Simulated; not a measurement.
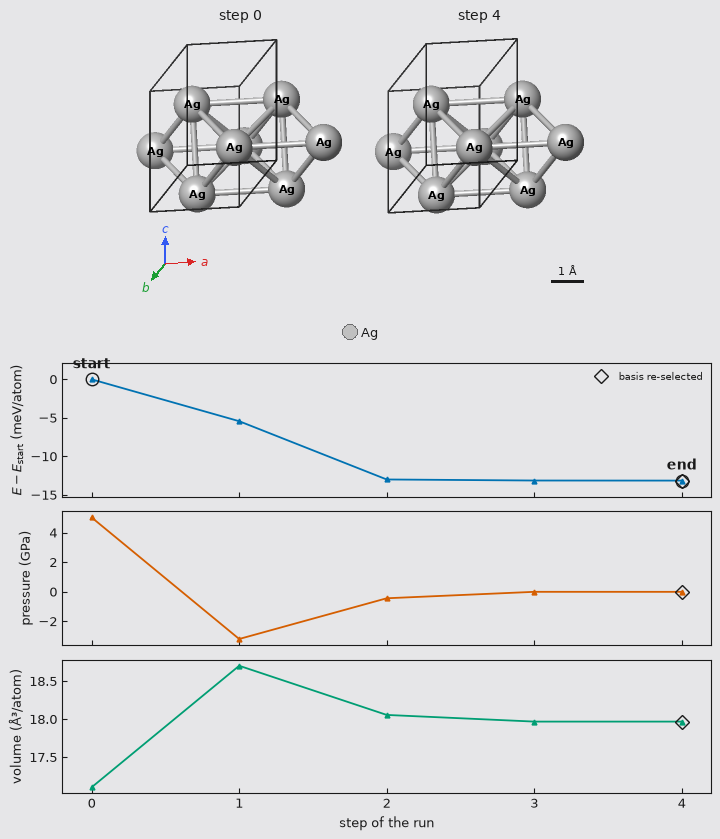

First and last geometry of a relaxation of a crystal of Ag (built on the hcp type) (coarse preliminary run), with the history of the run. A ball-and-stick model of the cell of the calculation, repeated 2 × 2 × 1 with one cell outlined, seen from a free direction.

All numbers below come from DFT PBE, scalar-relativistic, plane waves, PAW. Settings: plane-wave cutoff 600 eV; k-point mesh 8 × 8 × 4; occupations gaussian; smearing width 0.05 eV; no spin polarisation; cell and atoms relaxed; force threshold 0.03 eV/Å; at most 60 steps.

**What do the curves and the structures tell?**

It converged. After 3 accepted moves (4 points after the start) the energy has fallen by 13.1 meV per atom. All forces vanish by symmetry, so only the cell relaxes. The pressure goes from 5.03 to 0.00 GPa. At 1 point the geometry stayed and the basis and grid were re-selected for the new cell (energy shift of less than 0.05 meV per atom at most each time). No atom moves by more than 0.005 Å relative to the cell. The drawn cell changes as follows: a = b 2.892 → 2.953 Å (+2.1 %), c 4.723 → 4.759 Å (+0.8 %); the volume changes by +5.1 %. Near-neighbour distances that change, for instance: Ag–Ag 2.892 → 2.953 Å, Ag–Ag 2.892 → 2.927 Å. The space group stays P6_3/mmc (No. 194). The run took roughly 9 core-seconds on a shared host.

```csv
step,"E − E(0), meV/atom","pressure, GPa","volume, Å³/atom",note
0,0.00,5.03,17.104,
1,-5.43,-3.19,18.703,
2,-13.00,-0.44,18.056,
3,-13.13,0.00,17.968,
4,-13.14,0.00,17.968,"same geometry, new basis"
```
